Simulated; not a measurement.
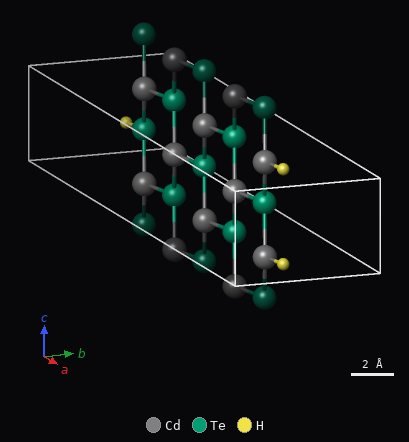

**Figure 1.** The structure as given in the input (ball-and-stick view of the cell of the calculation, with the vacuum cut short, seen slightly off an axis; neighbours outside the cell are drawn fainter).

## Cd₅Te₅H₂: geometry relaxation (part 1 of 2)

- system: Cd₅Te₅H₂ (12 atoms in the cell)
- method: DFT PBE, scalar-relativistic, plane waves, PAW

The run did not end well. It belongs to a series of runs on one base structure; here: zigzag ribbon, 5 formula units a period, edges capped with H.

The input
```yaml
crystal:
  lattice:
    - [30.0, 0.0, 0.0]
    - [0.0, 9.8, 0.0]
    - [0.0, 0.0, 4.7174466682]
  atoms:
    - { symbol: Cd, position: [0.249679221, 0.4744723657, 0.0] }
    - { symbol: Cd, position: [0.3858601762, 0.4744723657, 0.5] }
    - { symbol: Cd, position: [0.5220411314, 0.4744723657, 0.0] }
    - { symbol: Cd, position: [0.6582220866, 0.4744723657, 0.5] }
    - { symbol: Cd, position: [0.7944030418, 0.4744723657, 0.0] }
    - { symbol: Te, position: [0.2042855693, 0.5255276343, 0.5] }
    - { symbol: Te, position: [0.3404665245, 0.5255276343, 0.0] }
    - { symbol: Te, position: [0.4766474797, 0.5255276343, 0.5] }
    - { symbol: Te, position: [0.6128284349, 0.5255276343, 0.0] }
    - { symbol: Te, position: [0.74900939, 0.5255276343, 0.5] }
    - { symbol: H, position: [0.8501370719, 0.5058150289, 1.0] }
    - { symbol: H, position: [0.1498629281, 0.4949224455, 0.5] }
basis:
  ecutwfc: 420
kpoints:
  mp_grid: { grid: [1, 1, 12] }
hamiltonian:
  xc: pbe
scf:
  occupations: { method: gaussian, width: 0.05 }
output:
  forces: true
  stress: true
  eigenvalues: true
  populations: true
  write_density: true
  write_potential: true
  elf: true
  volumetric_format: npy
relax:
  adjacent_minimum: "off"
  f_tol: 0.02
  max_steps: 45
  cell: { fix: [a, b, alpha, beta, gamma], stress_tol: 0.03 }
```

Run as:
```bash
dft run input.yaml --threads 4 --pin off --max-ram 11264MiB --backend cpu --events-out ev --progress --plain --runs-dir out
```

Log
```
Engine: dft, x86_64-unknown-linux-gnu
Pseudopotentials: kind: paw
Pseudopotential: Cd, paw, valence charge 20, recommended cutoff 420 eV (normal), Cd.paw
Pseudopotential: Te, paw, valence charge 16, recommended cutoff 420 eV (normal), Te.paw
Pseudopotential: H, paw, valence charge 1, recommended cutoff 420 eV (normal), H.paw
Functional definition: PBE
  parameter kappa = 0.804
  parameter beta = 0.06672455060314922
  exchange = pbe_x(kappa = kappa, mu = beta*pi^2/3)
  correlation = pbe_c(beta = beta)
Crystal: 12 atoms, lattice volume = 1386.929 Å³
Basis set: ecut = 420 eV, 27099 PW (Γ), exchange–correlation on 432×144×64 points (8 copies of the dense FFT grid, shifted against one another)
Bands: 110, of which v1, the nominal top of the filled ones, is band 91 counted from 1 (90 counted from 0)
Symmetry: 2 space group operations
Space group: Pm (ITA 6), of the structure as read, at distance tolerance 1.1e-4 Å
k-points: 7 of 12
Non-local potential: Cd, projectors of the file, l = 0: 3, l = 1: 2, l = 2: 2, l = 3: 1
Non-local potential: Te, projectors of the file, l = 0: 2, l = 1: 2, l = 2: 2, l = 3: 2
Non-local potential: H, projectors of the file, l = 0: 2, l = 1: 1
PAW form: soft (Blöchl's): semilocal exchange-correlation on the pseudo side does not see the compensation charge
PAW one-centre angular grid: Cd, 590 points (default); XC on 64 Gauss nodes
PAW one-centre angular grid: Te, 590 points (default); XC on 64 Gauss nodes
PAW one-centre angular grid: H, 110 points (default); XC on 64 Gauss nodes
Initial density: superposition of atomic densities (neutral atoms: chi_scale 0, normalization atom), corrected by the library's trained network
Initial wavefunctions: pseudopotential atomic-orbital guess
Functional: x = pbe(κ = 0.804, μ = 0.2195149727645171), c = pbe(β = 0.06672455060314922)
SCF iter   1: F=—  HF=-76204.376798 eV  |F-HF|=—  |Δ(HF+E_count)|=         —  Δρ=1.92e-3  dr2=1.17e0  ethr=1.77e-3  ⟨swp⟩=8.7  Hψ=3585  notcnv=0  defer=32
preconditioner: auto → Resta (q_TF=auto, 1.945 Å⁻¹)  ε∞=1.9  [insulator: Δε(μ)=1.518 eV  Ē_g=10.309 eV  σ=0.050 eV  W_gap=1.00  n_scr=182 (ndim 8)  ℏωp=9.6 eV  f_vac=0.693  D(μ)=0.00/eV (n_scr^D=0)  ε∞_Penn≈1.9  vacuum switching on, ρ_ref=7.7e-3 e/Å³]
SCF iter   2: F=—  HF=-76204.362116 eV  |F-HF|=—  |Δ(HF+E_count)|=   1.47e-2  Δρ=5.66e-3  dr2=1.05e1  ethr=6.42e-4  ⟨swp⟩=3.6  Hψ=1032  notcnv=0  defer=94  recentre
preconditioner: auto → LDOS  [metal: Δε(μ)=0.039 eV  Ē_g=10.028 eV  σ=0.050 eV  W_gap=0.37  n_scr=182 (ndim 8)  ℏωp=9.6 eV  f_vac=0.692  D(μ)=9.87/eV (n_scr^D=28)  β→1.0]
SCF iter   3: F=—  HF=-76204.228651 eV  |F-HF|=—  |Δ(HF+E_count)|=   1.33e-1  Δρ=1.36e-3  dr2=7.01e-1  ethr=6.42e-4  ⟨swp⟩=3.3  Hψ=996  notcnv=0  defer=82
SCF iter   4: F=—  HF=-76204.121874 eV  |F-HF|=—  |Δ(HF+E_count)|=   1.07e-1  Δρ=1.08e-3  dr2=4.06e-1  ethr=3.85e-4  ⟨swp⟩=1.6  Hψ=899  notcnv=0  defer=86
SCF iter   5: F=—  HF=-76204.031888 eV  |F-HF|=—  |Δ(HF+E_count)|=   9.00e-2  Δρ=6.17e-4  dr2=6.53e-2  ethr=2.23e-4  ⟨swp⟩=4.4  Hψ=1059  notcnv=0  defer=87
SCF iter   6: F=—  HF=-76204.022981 eV  |F-HF|=—  |Δ(HF+E_count)|=   8.91e-3  Δρ=3.11e-4  dr2=1.91e-2  ethr=3.59e-5  ⟨swp⟩=1.3  Hψ=841  notcnv=0  defer=89
SCF iter   7: F=—  HF=-76204.019819 eV  |F-HF|=—  |Δ(HF+E_count)|=   3.16e-3  Δρ=1.23e-4  dr2=2.18e-3  ethr=1.05e-5  ⟨swp⟩=2.0  Hψ=729  notcnv=0  defer=89
SCF iter   8: F=—  HF=-76204.019576 eV  |F-HF|=—  |Δ(HF+E_count)|=   2.43e-4  Δρ=5.85e-5  dr2=6.48e-4  ethr=1.20e-6  ⟨swp⟩=1.7  Hψ=939  notcnv=0  defer=89
SCF iter   9: F=—  HF=-76204.019494 eV  |F-HF|=—  |Δ(HF+E_count)|=   8.24e-5  Δρ=2.27e-5  dr2=8.67e-5  ethr=3.56e-7  ⟨swp⟩=2.0  Hψ=728  notcnv=0  defer=89
SCF iter  10: F=—  HF=-76204.019788 eV  |F-HF|=—  |Δ(HF+E_count)|=   2.95e-4  Δρ=1.11e-5  dr2=1.22e-5  ethr=4.76e-8  ⟨swp⟩=2.0  Hψ=995  notcnv=0  defer=92
SCF iter  11: F=—  HF=-76204.019788 eV  |F-HF|=—  |Δ(HF+E_count)|=   3.70e-7  Δρ=4.79e-6  dr2=4.21e-6  ethr=6.73e-9  ⟨swp⟩=2.0  Hψ=778  notcnv=0  defer=92
SCF iter  12: F=—  HF=-76204.019788 eV  |F-HF|=—  |Δ(HF+E_count)|=   2.79e-7  Δρ=2.31e-6  dr2=8.11e-7  ethr=2.31e-9  ⟨swp⟩=1.6  Hψ=681  notcnv=0  defer=92
SCF iter  13: F=—  HF=-76204.019788 eV  |F-HF|=—  |Δ(HF+E_count)|=   3.75e-8  Δρ=1.11e-6  dr2=1.72e-7  ethr=4.46e-10  ⟨swp⟩=2.0  Hψ=758  notcnv=0  defer=92
SCF iter  14: F=-76204.019788 eV  HF=-76204.019788 eV  |F-HF|=4.95e-10  |Δ(HF+E_count)|=   1.36e-8  Δρ=4.14e-7  dr2=5.69e-9  ethr=5.49e-11  ⟨swp⟩=25.7  Hψ=6711  notcnv=0
SCF 1 converged in 14 iterations: F = -76204.019788 eV  dr2 = 5.69e-9
  greatest PAW one-centre occupation: 1.000 electrons in one spin orbital (limit 2), on the Cd atom at site 4 (counted from 0), in its partial waves of l = 0
relax step   1: F+E_penalty+E_count = -76204.01978762 eV  Δ(F+E_penalty+E_count) = +0.000e0 eV  max|allowed force component| = 5.523e-1 eV/Å  Δτ_max = 0.0000 Å  P = +0.108 GPa  Ω = 1386.929 Å³  fix = [a, b, alpha, beta, gamma]  reactions: a -0.091, b +0.025 GPa; gamma +0.083 GPa/rad  (14 SCF iters, dr2 threshold 1.00e-7 eV, accepted)
Crystal: 12 atoms, lattice volume = 1395.386 Å³
Basis set: ecut = 420 eV, 27187 PW (Γ), exchange–correlation on 432×144×64 points (8 copies of the dense FFT grid, shifted against one another)
Initial density: handed on by an earlier stage of this run
Initial wavefunctions: those handed on with the density
iter 1 solved again at ethr=9.21e-5 eV; its pass at ethr=3.10e-3 eV (dr2=1.68e-1 eV) is discarded
SCF iter   1: F=—  HF=-76204.209340 eV  |F-HF|=—  |Δ(HF+E_count)|=         —  Δρ=3.15e-3  dr2=1.68e-1  ethr=9.21e-5  ⟨swp⟩=4.4  Hψ=3360  notcnv=0
preconditioner: auto → LDOS  [insulator: Δε(μ)=0.156 eV  Ē_g=10.059 eV  σ=0.050 eV  W_gap=0.97  n_scr=182 (ndim 8)  ℏωp=9.5 eV  f_vac=0.691  D(μ)=0.35/eV (n_scr^D=2)  ε∞_Penn≈1.9  β→1.0]
SCF iter   2: F=—  HF=-76204.199746 eV  |F-HF|=—  |Δ(HF+E_count)|=   9.59e-3  Δρ=1.85e-3  dr2=9.96e-2  ethr=9.21e-5  ⟨swp⟩=4.4  Hψ=1601  notcnv=0
preconditioner: auto → Resta (q_TF=auto, 1.943 Å⁻¹)  ε∞=1.9  [insulator: Δε(μ)=0.192 eV  Ē_g=10.062 eV  σ=0.050 eV  W_gap=0.99  n_scr=182 (ndim 8)  ℏωp=9.5 eV  f_vac=0.691  D(μ)=0.12/eV (n_scr^D=0)  ε∞_Penn≈1.9  vacuum switching on, ρ_ref=7.3e-3 e/Å³  β→0.5]
SCF iter   3: F=—  HF=-76204.171394 eV  |F-HF|=—  |Δ(HF+E_count)|=   2.84e-2  Δρ=5.57e-4  dr2=1.98e-2  ethr=5.47e-5  ⟨swp⟩=3.0  Hψ=1455  notcnv=0  defer=88
SCF iter   4: F=—  HF=-76204.172987 eV  |F-HF|=—  |Δ(HF+E_count)|=   1.59e-3  Δρ=3.01e-4  dr2=1.31e-2  ethr=1.09e-5  ⟨swp⟩=2.0  Hψ=799  notcnv=0  defer=88
SCF iter   5: F=—  HF=-76204.171375 eV  |F-HF|=—  |Δ(HF+E_count)|=   1.61e-3  Δρ=1.86e-4  dr2=5.56e-3  ethr=7.23e-6  ⟨swp⟩=1.0  Hψ=889  notcnv=0  defer=88
SCF iter   6: F=—  HF=-76204.170474 eV  |F-HF|=—  |Δ(HF+E_count)|=   9.01e-4  Δρ=7.72e-5  dr2=1.28e-3  ethr=3.06e-6  ⟨swp⟩=2.0  Hψ=713  notcnv=0  defer=88
SCF iter   7: F=—  HF=-76204.170274 eV  |F-HF|=—  |Δ(HF+E_count)|=   2.00e-4  Δρ=2.16e-5  dr2=3.73e-5  ethr=7.01e-7  ⟨swp⟩=2.0  Hψ=732  notcnv=0  defer=88
SCF iter   8: F=—  HF=-76204.170551 eV  |F-HF|=—  |Δ(HF+E_count)|=   2.78e-4  Δρ=1.14e-5  dr2=1.64e-5  ethr=2.05e-8  ⟨swp⟩=2.1  Hψ=981  notcnv=0  defer=88
SCF iter   9: F=—  HF=-76204.170550 eV  |F-HF|=—  |Δ(HF+E_count)|=   1.75e-6  Δρ=4.17e-6  dr2=1.57e-6  ethr=9.02e-9  ⟨swp⟩=2.0  Hψ=727  notcnv=0  defer=88
SCF iter  10: F=-76204.170550 eV  HF=-76204.170550 eV  |F-HF|=7.28e-11  |Δ(HF+E_count)|=   7.76e-8  Δρ=1.30e-6  dr2=4.32e-8  ethr=6.59e-10  ⟨swp⟩=19.4  Hψ=6323  notcnv=0
the search or the solves at the SCF's close seem to have found levels that the self-consistency loop had missed (the run counts 1). By its estimate they hold under 1e-12 electrons; where the run keeps them, the occupations were computed again with them
SCF 2 converged in 10 iterations: F = -76204.170550 eV  dr2 = 4.32e-8
relax step   2: F+E_penalty+E_count = -76204.17054956 eV  Δ(F+E_penalty+E_count) = -1.508e-1 eV  max|allowed force component| = 5.187e-1 eV/Å  Δτ_max = 0.1944 Å  P = -0.022 GPa  Ω = 1395.386 Å³  energy of the carried Pulay correction = -6.091e-4 eV  fix = [a, b, alpha, beta, gamma]  reactions: a +0.072, b +0.030 GPa; gamma -0.045 GPa/rad  (10 SCF iters, dr2 threshold 1.20e-6 eV, accepted)
Crystal: 12 atoms, lattice volume = 1392.438 Å³
Basis set: ecut = 420 eV, 27147 PW (Γ), exchange–correlation on 432×144×64 points (8 copies of the dense FFT grid, shifted against one another)
iter 1 solved again at ethr=3.43e-5 eV; its pass at ethr=3.10e-3 eV (dr2=6.25e-2 eV) is discarded
SCF iter   1: F=—  HF=-76204.263469 eV  |F-HF|=—  |Δ(HF+E_count)|=         —  Δρ=2.07e-3  dr2=6.13e-2  ethr=3.43e-5  ⟨swp⟩=3.4  Hψ=3642  notcnv=0
preconditioner: auto → LDOS  [insulator: Δε(μ)=0.154 eV  Ē_g=10.061 eV  σ=0.050 eV  W_gap=0.97  n_scr=182 (ndim 8)  ℏωp=9.5 eV  f_vac=0.690  D(μ)=0.43/eV (n_scr^D=2)  ε∞_Penn≈1.9  β→1.0]
SCF iter   2: F=—  HF=-76204.261862 eV  |F-HF|=—  |Δ(HF+E_count)|=   1.61e-3  Δρ=9.40e-4  dr2=2.54e-2  ethr=3.37e-5  ⟨swp⟩=3.7  Hψ=1598  notcnv=0
SCF iter   3: F=—  HF=-76204.256037 eV  |F-HF|=—  |Δ(HF+E_count)|=   5.82e-3  Δρ=4.47e-4  dr2=5.62e-3  ethr=1.39e-5  ⟨swp⟩=3.0  Hψ=1565  notcnv=0  defer=10
SCF iter   4: F=—  HF=-76204.254563 eV  |F-HF|=—  |Δ(HF+E_count)|=   1.47e-3  Δρ=1.05e-4  dr2=3.37e-4  ethr=3.09e-6  ⟨swp⟩=2.1  Hψ=1264  notcnv=0  defer=10
SCF iter   5: F=—  HF=-76204.254752 eV  |F-HF|=—  |Δ(HF+E_count)|=   1.89e-4  Δρ=2.98e-5  dr2=4.80e-5  ethr=1.85e-7  ⟨swp⟩=2.0  Hψ=1220  notcnv=0  defer=10
SCF iter   6: F=—  HF=-76204.254750 eV  |F-HF|=—  |Δ(HF+E_count)|=   1.45e-6  Δρ=1.19e-5  dr2=6.54e-6  ethr=2.64e-8  ⟨swp⟩=2.0  Hψ=1186  notcnv=0  defer=10
SCF iter   7: F=-76204.254751 eV  HF=-76204.254751 eV  |F-HF|=2.00e-7  |Δ(HF+E_count)|=   7.85e-7  Δρ=5.03e-6  dr2=9.03e-7  ethr=6.59e-10  ⟨swp⟩=18.3  Hψ=6618  notcnv=0
SCF 3 converged in 7 iterations: F = -76204.254751 eV  dr2 = 9.03e-7
relax step   3: F+E_penalty+E_count = -76204.25475076 eV  Δ(F+E_penalty+E_count) = -8.420e-2 eV  max|allowed force component| = 5.197e-1 eV/Å  Δτ_max = 0.1929 Å  P = -0.045 GPa  Ω = 1392.438 Å³  energy of the carried Pulay correction = -3.972e-4 eV  fix = [a, b, alpha, beta, gamma]  reactions: a -0.060, b +0.002 GPa; gamma +0.035 GPa/rad  (7 SCF iters, dr2 threshold 1.20e-6 eV, accepted)
Crystal: 12 atoms, lattice volume = 1387.442 Å³
Basis set: ecut = 420 eV, 27107 PW (Γ), exchange–correlation on 432×144×64 points (8 copies of the dense FFT grid, shifted against one another)
iter 1 solved again at ethr=3.08e-5 eV; its pass at ethr=3.10e-3 eV (dr2=5.60e-2 eV) is discarded
SCF iter   1: F=—  HF=-76204.302874 eV  |F-HF|=—  |Δ(HF+E_count)|=         —  Δρ=2.29e-3  dr2=5.58e-2  ethr=3.08e-5  ⟨swp⟩=3.0  Hψ=3343  notcnv=0
preconditioner: auto → LDOS  [insulator: Δε(μ)=0.114 eV  Ē_g=10.034 eV  σ=0.050 eV  W_gap=0.89  n_scr=182 (ndim 8)  ℏωp=9.6 eV  f_vac=0.690  D(μ)=1.36/eV (n_scr^D=4)  ε∞_Penn≈1.9  β→1.0]
SCF iter   2: F=—  HF=-76204.302766 eV  |F-HF|=—  |Δ(HF+E_count)|=   1.07e-4  Δρ=9.57e-4  dr2=3.17e-2  ethr=3.07e-5  ⟨swp⟩=3.1  Hψ=1522  notcnv=0
SCF iter   3: F=—  HF=-76204.296393 eV  |F-HF|=—  |Δ(HF+E_count)|=   6.37e-3  Δρ=4.44e-4  dr2=6.33e-3  ethr=1.74e-5  ⟨swp⟩=3.3  Hψ=1539  notcnv=0
SCF iter   4: F=—  HF=-76204.294888 eV  |F-HF|=—  |Δ(HF+E_count)|=   1.50e-3  Δρ=1.05e-4  dr2=2.79e-4  ethr=3.48e-6  ⟨swp⟩=2.1  Hψ=1250  notcnv=0
SCF iter   5: F=—  HF=-76204.295044 eV  |F-HF|=—  |Δ(HF+E_count)|=   1.56e-4  Δρ=2.57e-5  dr2=2.78e-5  ethr=1.53e-7  ⟨swp⟩=2.0  Hψ=1257  notcnv=0
SCF iter   6: F=—  HF=-76204.295047 eV  |F-HF|=—  |Δ(HF+E_count)|=   3.41e-6  Δρ=1.04e-5  dr2=4.88e-6  ethr=1.53e-8  ⟨swp⟩=2.0  Hψ=1214  notcnv=0
SCF iter   7: F=-76204.295047 eV  HF=-76204.295048 eV  |F-HF|=5.15e-7  |Δ(HF+E_count)|=   4.68e-7  Δρ=3.42e-6  dr2=8.28e-7  ethr=6.59e-10  ⟨swp⟩=16.6  Hψ=6450  notcnv=0
SCF 4 converged in 7 iterations: F = -76204.295047 eV  dr2 = 8.28e-7
relax step   4: F+E_penalty+E_count = -76204.29504736 eV  Δ(F+E_penalty+E_count) = -4.030e-2 eV  max|allowed force component| = 1.578e-1 eV/Å  Δτ_max = 0.1270 Å  P = -0.021 GPa  Ω = 1387.442 Å³  energy of the carried Pulay correction = -3.702e-5 eV  fix = [a, b, alpha, beta, gamma]  reactions: a -0.056, b +0.035 GPa; gamma -0.005 GPa/rad  (7 SCF iters, dr2 threshold 1.20e-6 eV, accepted)
Crystal: 12 atoms, lattice volume = 1382.685 Å³
Basis set: ecut = 420 eV, 27039 PW (Γ), exchange–correlation on 432×144×64 points (8 copies of the dense FFT grid, shifted against one another)
iter 1 solved again at ethr=3.50e-5 eV; its pass at ethr=3.10e-3 eV (dr2=6.37e-2 eV) is discarded
SCF iter   1: F=—  HF=-76204.308148 eV  |F-HF|=—  |Δ(HF+E_count)|=         —  Δρ=2.35e-3  dr2=6.02e-2  ethr=3.50e-5  ⟨swp⟩=2.9  Hψ=3397  notcnv=0
preconditioner: auto → LDOS  [insulator: Δε(μ)=0.125 eV  Ē_g=10.013 eV  σ=0.050 eV  W_gap=0.92  n_scr=182 (ndim 8)  ℏωp=9.6 eV  f_vac=0.688  D(μ)=1.07/eV (n_scr^D=2)  ε∞_Penn≈1.9  β→1.0]
SCF iter   2: F=—  HF=-76204.305705 eV  |F-HF|=—  |Δ(HF+E_count)|=   2.44e-3  Δρ=7.83e-4  dr2=1.92e-2  ethr=3.31e-5  ⟨swp⟩=3.1  Hψ=1460  notcnv=0
SCF iter   3: F=—  HF=-76204.302120 eV  |F-HF|=—  |Δ(HF+E_count)|=   3.59e-3  Δρ=4.32e-4  dr2=5.56e-3  ethr=1.06e-5  ⟨swp⟩=3.0  Hψ=1483  notcnv=0
SCF iter   4: F=—  HF=-76204.300681 eV  |F-HF|=—  |Δ(HF+E_count)|=   1.44e-3  Δρ=9.77e-5  dr2=2.37e-4  ethr=3.06e-6  ⟨swp⟩=2.1  Hψ=1225  notcnv=0
SCF iter   5: F=—  HF=-76204.300833 eV  |F-HF|=—  |Δ(HF+E_count)|=   1.52e-4  Δρ=2.57e-5  dr2=2.34e-5  ethr=1.30e-7  ⟨swp⟩=2.0  Hψ=1268  notcnv=0
SCF iter   6: F=—  HF=-76204.300832 eV  |F-HF|=—  |Δ(HF+E_count)|=   2.72e-7  Δρ=8.41e-6  dr2=2.88e-6  ethr=1.29e-8  ⟨swp⟩=2.0  Hψ=1248  notcnv=0
SCF iter   7: F=-76204.300832 eV  HF=-76204.300833 eV  |F-HF|=3.05e-7  |Δ(HF+E_count)|=   2.81e-7  Δρ=3.16e-6  dr2=5.75e-7  ethr=6.59e-10  ⟨swp⟩=16.3  Hψ=6327  notcnv=0
SCF 5 converged in 7 iterations: F = -76204.300832 eV  dr2 = 5.75e-7
relax step   5: F+E_penalty+E_count = -76204.30083226 eV  Δ(F+E_penalty+E_count) = -5.785e-3 eV  max|allowed force component| = 5.981e-1 eV/Å  Δτ_max = 0.1963 Å  P = -0.085 GPa  Ω = 1382.685 Å³  energy of the carried Pulay correction = +3.071e-4 eV  fix = [a, b, alpha, beta, gamma]  reactions: a -0.157, b -0.056 GPa; gamma +0.073 GPa/rad  (7 SCF iters, dr2 threshold 1.20e-6 eV, accepted)
Crystal: 12 atoms, lattice volume = 1378.702 Å³
Basis set: ecut = 420 eV, 26943 PW (Γ), exchange–correlation on 432×144×64 points (8 copies of the dense FFT grid, shifted against one another)
iter 1 solved again at ethr=4.58e-5 eV; its pass at ethr=3.10e-3 eV (dr2=8.33e-2 eV) is discarded
SCF iter   1: F=—  HF=-76204.360721 eV  |F-HF|=—  |Δ(HF+E_count)|=         —  Δρ=2.63e-3  dr2=8.15e-2  ethr=4.58e-5  ⟨swp⟩=3.1  Hψ=3392  notcnv=0
preconditioner: auto → LDOS  [insulator: Δε(μ)=0.139 eV  Ē_g=10.029 eV  σ=0.050 eV  W_gap=0.95  n_scr=182 (ndim 8)  ℏωp=9.6 eV  f_vac=0.688  D(μ)=0.55/eV (n_scr^D=2)  ε∞_Penn≈1.9  β→1.0]
SCF iter   2: F=—  HF=-76204.351098 eV  |F-HF|=—  |Δ(HF+E_count)|=   9.62e-3  Δρ=8.90e-4  dr2=2.41e-2  ethr=4.48e-5  ⟨swp⟩=3.0  Hψ=1490  notcnv=0
SCF iter   3: F=—  HF=-76204.348938 eV  |F-HF|=—  |Δ(HF+E_count)|=   2.16e-3  Δρ=6.00e-4  dr2=1.29e-2  ethr=1.33e-5  ⟨swp⟩=3.0  Hψ=1550  notcnv=0
SCF iter   4: F=—  HF=-76204.345936 eV  |F-HF|=—  |Δ(HF+E_count)|=   3.00e-3  Δρ=2.17e-4  dr2=1.32e-3  ethr=7.07e-6  ⟨swp⟩=2.0  Hψ=1249  notcnv=0
SCF iter   5: F=—  HF=-76204.345581 eV  |F-HF|=—  |Δ(HF+E_count)|=   3.56e-4  Δρ=5.23e-5  dr2=1.00e-4  ethr=7.25e-7  ⟨swp⟩=2.0  Hψ=986  notcnv=0
SCF iter   6: F=—  HF=-76204.345827 eV  |F-HF|=—  |Δ(HF+E_count)|=   2.46e-4  Δρ=1.98e-5  dr2=1.44e-5  ethr=5.49e-8  ⟨swp⟩=2.0  Hψ=1233  notcnv=0
SCF iter   7: F=—  HF=-76204.345825 eV  |F-HF|=—  |Δ(HF+E_count)|=   1.45e-6  Δρ=6.19e-6  dr2=1.89e-6  ethr=7.89e-9  ⟨swp⟩=2.0  Hψ=1266  notcnv=0
SCF iter   8: F=-76204.345826 eV  HF=-76204.345826 eV  |F-HF|=1.11e-7  |Δ(HF+E_count)|=   4.00e-7  Δρ=3.05e-6  dr2=4.62e-7  ethr=6.59e-10  ⟨swp⟩=16.0  Hψ=6171  notcnv=0
SCF 6 converged in 8 iterations: F = -76204.345826 eV  dr2 = 4.62e-7
relax step   6: F+E_penalty+E_count = -76204.34582554 eV  Δ(F+E_penalty+E_count) = -4.499e-2 eV  max|allowed force component| = 2.072e-1 eV/Å  Δτ_max = 0.2000 Å  P = -0.037 GPa  Ω = 1378.702 Å³  energy of the carried Pulay correction = +5.961e-4 eV  fix = [a, b, alpha, beta, gamma]  reactions: a -0.093, b +0.007 GPa; gamma +0.023 GPa/rad  (8 SCF iters, dr2 threshold 1.20e-6 eV, accepted)
Crystal: 12 atoms, lattice volume = 1376.256 Å³
Basis set: ecut = 420 eV, 26903 PW (Γ), exchange–correlation on 432×144×64 points (8 copies of the dense FFT grid, shifted against one another)
iter 1 solved again at ethr=3.75e-5 eV; its pass at ethr=3.10e-3 eV (dr2=6.83e-2 eV) is discarded
SCF iter   1: F=—  HF=-76204.382490 eV  |F-HF|=—  |Δ(HF+E_count)|=         —  Δρ=2.40e-3  dr2=6.69e-2  ethr=3.75e-5  ⟨swp⟩=2.3  Hψ=3189  notcnv=0
preconditioner: auto → LDOS  [insulator: Δε(μ)=0.109 eV  Ē_g=10.028 eV  σ=0.050 eV  W_gap=0.88  n_scr=182 (ndim 8)  ℏωp=9.6 eV  f_vac=0.688  D(μ)=1.16/eV (n_scr^D=2)  ε∞_Penn≈1.9  β→1.0]
SCF iter   2: F=—  HF=-76204.370600 eV  |F-HF|=—  |Δ(HF+E_count)|=   1.19e-2  Δρ=6.39e-4  dr2=9.84e-3  ethr=3.68e-5  ⟨swp⟩=2.7  Hψ=1256  notcnv=0
```

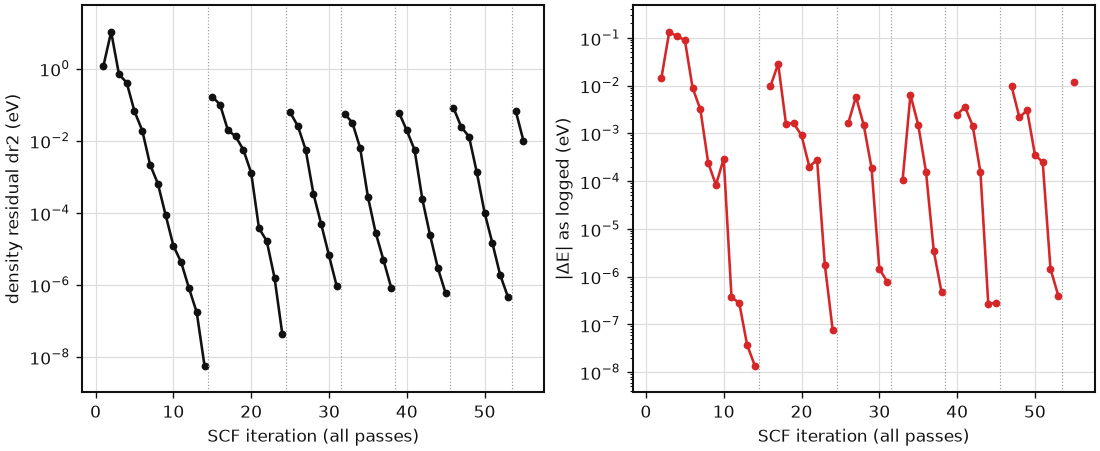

**Figure 2.** Convergence of the self-consistent field: density residual dr2 and size of the energy change against the SCF iteration. Dotted lines part the SCF passes that the log prints in full.

Run time: the PBE cell relaxation behind this (12 atoms in its input) was stopped at its time limit after 4.2 min of wall time on 4 threads of AMD EPYC 7R43 (Zen 3), with a peak memory of 3.4 GiB. The host was shared with other jobs. The program was a development build.
